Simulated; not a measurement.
# PaGe (ThGe-type): response to moved atoms and strain

Method: DFT PBE+U (U_eff = 3 eV on Pa 5f), scalar-relativistic, plane waves, PAW.

**1. The structure to begin with**

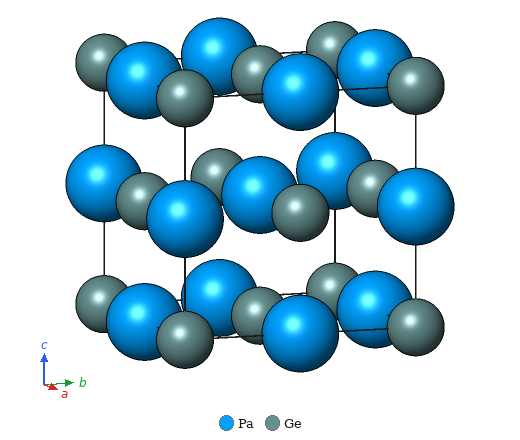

Start, viewed slightly off an axis; protactinium blue, germanium teal. Atoms on the faces are drawn again on the opposite ones. The cell drawn here is the conventional one, which holds 4 of the cells typed in the input.

As a file:

```
Pa Ge
1.0
     0.00000    2.98746    2.98746
     2.98746    0.00000    2.98746
     2.98746    2.98746    0.00000
Pa Ge
1 1
Direct
  0.50000 0.50000 0.50000
  0.00000 0.00000 0.00000
```

This cell comes from an earlier session at PBE+U (U_eff = 3 eV on Pa 5f): 26.663 Å³/atom at -0.01 GPa, on a 8×8×8 mesh.

The changes: atom 2 (Ge) moved 0.12 Å along x; strain e2 = +0.03, atoms carried along.

**2. Atom 2 (Ge) moved 0.12 Å along x**

Contents of input.yaml:

```yaml
crystal:
  lattice:
    - [0.0, 2.9874564636, 2.9874564636]
    - [2.9874564636, 0.0, 2.9874564636]
    - [2.9874564636, 2.9874564636, 0.0]
  atoms:
    - { symbol: Pa, position: [0.5, 0.5, 0.5], spin: 0.98 }
    - { symbol: Ge, position: [-0.0200839747, 0.0200839747, 0.0200839747] }
basis:
  ecutwfc: 420
  ecutrho_ratio: 4
kpoints:
  mp_grid: { grid: [8, 8, 8] }
hamiltonian:
  xc: pbe
  hubbard: { sites: [{ species: Pa, l: f, u_eff: 3.0 }] }
scf:
  occupations: { method: gaussian, width: 0.05 }
  lower_state_search: "off"
output:
  forces: true
  stress: true
  eigenvalues: true
  populations: true
  hubbard: { sites: [{ species: Pa, l: f }] }
magnetization:
  spin_polarized: true
checkpoint:
  read: start.run
  write: ck
  compress: false
  write_wavefunctions: false
  write_every: 100000
```

start.run holds the converged state of the cell before the atoms were moved.

Q: Estimate wall time and peak memory on 2 threads of an x86-64 CPU, shared host.

About 4.7 min, with a peak of 0.74 GiB.
